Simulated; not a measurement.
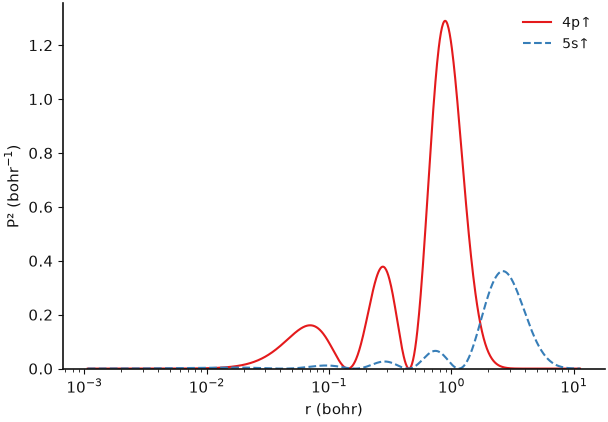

Atomic silver (Ag); electrons: [Kr] 4d10 5s1 (high spin). Method: non-relativistic Kohn-Sham, PBE, spin-polarised, spherical densities, point nucleus; computed with the in-house radial solver.

```
Z 47
configuration [Kr] 4d10 5s1
relativity non-relativistic
functional pbe,pbe
spin polarised
nucleus point
```

The plot shows the radial probability densities P² of 5s up and 4p up.

**Read the plot.**

4p up: outer maximum at 0.888 bohr, ⟨r⟩ = 1.02 bohr, 2 nodes, eigenvalue −56.7 eV; 5s up: outer maximum at 2.64 bohr, ⟨r⟩ = 3.31 bohr, 4 nodes, eigenvalue −4.31 eV.

Time and hardware: the run behind this took 0.23 s (wall time) on one thread (processor not recorded).
